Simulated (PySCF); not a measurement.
NMR shielding calculation of C$_{3}$H$_{4}$F$_{3}$O$_{3}$S (charge −1)

- system: C$_{3}$H$_{4}$F$_{3}$O$_{3}$S, charge −1, SMILES [CH2-]S(=O)(=O)COC(F)(F)F
- method: GIAO PBE0/pcSseg-1 NMR shielding, non-relativistic, IEF-PCM chloroform (PySCF 2.14.0)

The geometry comes from this level: GFN2-xTB. Figures and captions count atoms from 1; the log counts them from 0 in places.

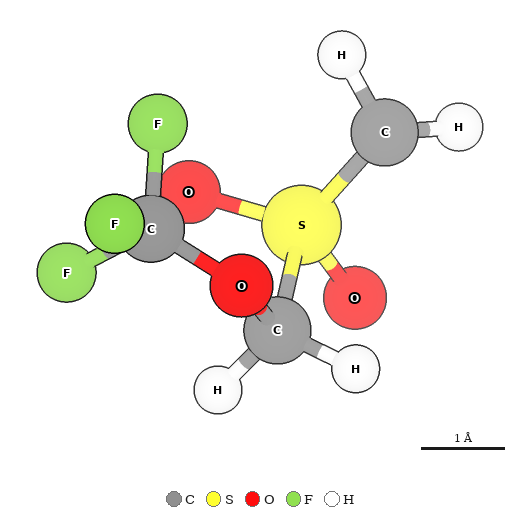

Fig. 1: The structure (ball-and-stick view, seen at a tilt).

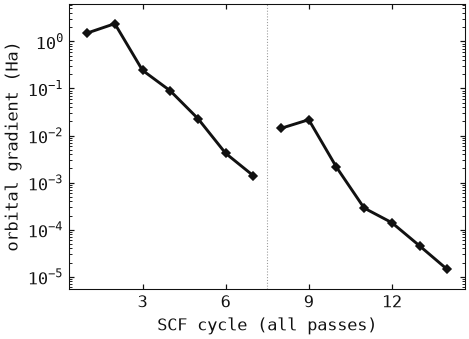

Fig. 2: Convergence of the self-consistent field: orbital gradient against the SCF cycle. The dotted line marks the change from a coarse to the final integration grid. The first 7 cycles use a coarse grid, the final grid takes over at cycle 8, and the field converges after 14 cycles in all.

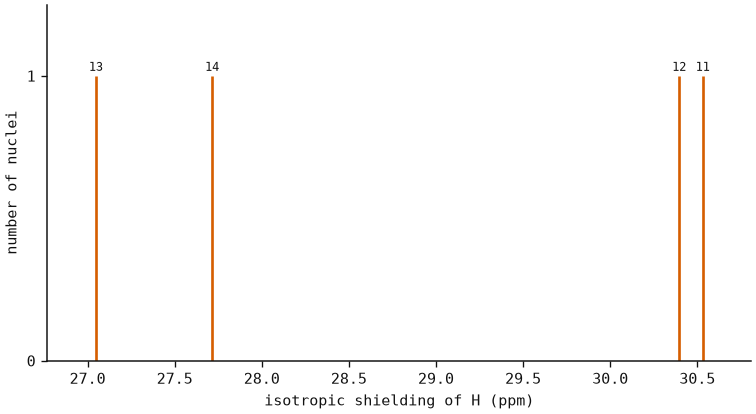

Fig. 3: Isotropic shieldings of the hydrogen nuclei in this fixed geometry, labelled by atom number; shielding grows to the right, so chemical shift grows to the left. The least shielded is H13 (27.0 ppm), the most shielded H11 (30.5 ppm).

The input and output of the run follow.

Input file
```
{"job": {"kind": "nmr", "xc": "PBE0", "basis": "pcSseg-1", "solvent": "chloroform", "pop": false}, "charge": -1, "multiplicity": 1}
C      1.997681     0.381620    -0.021268
S      0.976521    -0.955342    -0.194302
O      0.263327    -1.123590    -1.461131
O      1.433185    -2.186406     0.461265
C     -0.456450    -0.555929     0.983752
O     -1.040752     0.747812     0.802517
C     -1.536551     1.029945    -0.371036
F     -2.378044     2.091876    -0.216094
F     -2.302622     0.076182    -0.923662
F     -0.680877     1.434250    -1.312546
H      2.050394     0.896440    -0.971015
H      2.963646     0.013910     0.298877
H     -1.213775    -1.332703     0.866455
H     -0.054561    -0.543429     1.990972
```

The first line tells a small driver script what to run in PySCF; the rest is the geometry in Å.

Launched with:
```bash
OMP_NUM_THREADS=1 python <driver script> task.json out
```

The program's output
```
coarse grid: 13880 points
cycle   1  E = -1038.7673389846  dE =  2.236e+00  |g| = 1.499e+00  |ddm| = 3.601e+00
cycle   2  E = -1038.1906340103  dE =  5.767e-01  |g| = 2.374e+00  |ddm| = 2.694e+00
cycle   3  E = -1039.1468819919  dE = -9.562e-01  |g| = 2.427e-01  |ddm| = 1.848e+00
cycle   4  E = -1039.1584528198  dE = -1.157e-02  |g| = 8.919e-02  |ddm| = 2.675e-01
cycle   5  E = -1039.1598900679  dE = -1.437e-03  |g| = 2.292e-02  |ddm| = 7.465e-02
cycle   6  E = -1039.1600006127  dE = -1.105e-04  |g| = 4.195e-03  |ddm| = 2.438e-02
cycle   7  E = -1039.1600035955  dE = -2.983e-06  |g| = 1.401e-03  |ddm| = 3.581e-03
final grid: 135296 points
cycle   8  E = -1039.2724030534  dE = -3.807e-05  |g| = 1.424e-02  |ddm| = 2.516e-02
cycle   9  E = -1039.2723519430  dE =  5.111e-05  |g| = 2.169e-02  |ddm| = 2.509e-02
cycle  10  E = -1039.2724404307  dE = -8.849e-05  |g| = 2.125e-03  |ddm| = 1.603e-02
cycle  11  E = -1039.2724412198  dE = -7.891e-07  |g| = 2.879e-04  |ddm| = 1.642e-03
cycle  12  E = -1039.2724412312  dE = -1.144e-08  |g| = 1.409e-04  |ddm| = 2.646e-04
cycle  13  E = -1039.2724412344  dE = -3.201e-09  |g| = 4.538e-05  |ddm| = 1.308e-04
cycle  14  E = -1039.2724412348  dE = -3.463e-10  |g| = 1.431e-05  |ddm| = 3.992e-05
converged SCF energy = -1039.2724412348

GIAO shielding tensors (ppm)
atom      isotropic    diamagn.    paramagn.     s11        s22        s33       span
  0 C      157.366     256.305     -98.939    121.944    130.260    219.894     97.950
  1 S      135.873    1051.269    -915.396     55.460    128.116    224.044    168.584
  2 O      105.424     407.001    -301.577     44.241    125.724    146.307    102.066
  3 O      126.282     401.641    -275.359     93.482    116.057    169.306     75.824
  4 C       89.306     253.594    -164.289     72.642     75.682    119.593     46.952
  5 O      219.593     397.961    -178.368    185.601    219.265    253.913     68.312
  6 C       55.291     236.070    -180.779     45.048     50.052     70.772     25.724
  7 F      231.380     469.537    -238.157    148.011    175.710    370.417    222.406
  8 F      251.691     473.974    -222.283    166.220    234.898    353.955    187.735
  9 F      229.232     476.191    -246.959    156.116    196.095    335.486    179.371
 10 H       30.531      32.280      -1.749     26.175     29.376     36.041      9.866
 11 H       30.396      30.149       0.246     26.086     27.930     37.171     11.085
 12 H       27.047      32.080      -5.033     23.336     27.937     29.870      6.534
 13 H       27.714      31.537      -3.823     23.712     27.998     31.433      7.721
```

Results in brief

| quantity | value |
| --- | --- |
| outcome | converged |
| total energy | −1039.272441 hartree |
| HOMO | −4.60 eV |
| LUMO | 2.79 eV |
| isotropic shielding, C | 55.3 to 157.4 ppm |
| isotropic shielding, S | 135.9 ppm |
| isotropic shielding, O | 105.4 to 219.6 ppm |
| isotropic shielding, F | 229.2 to 251.7 ppm |
| isotropic shielding, H | 27.0 to 30.5 ppm |
| hardware | 1 CPU thread, shared host |
| wall time | 24 s |
| peak memory | 0.93 GiB |

Hardware used: one thread of Arm Neoverse V2. The machine was shared with other jobs.
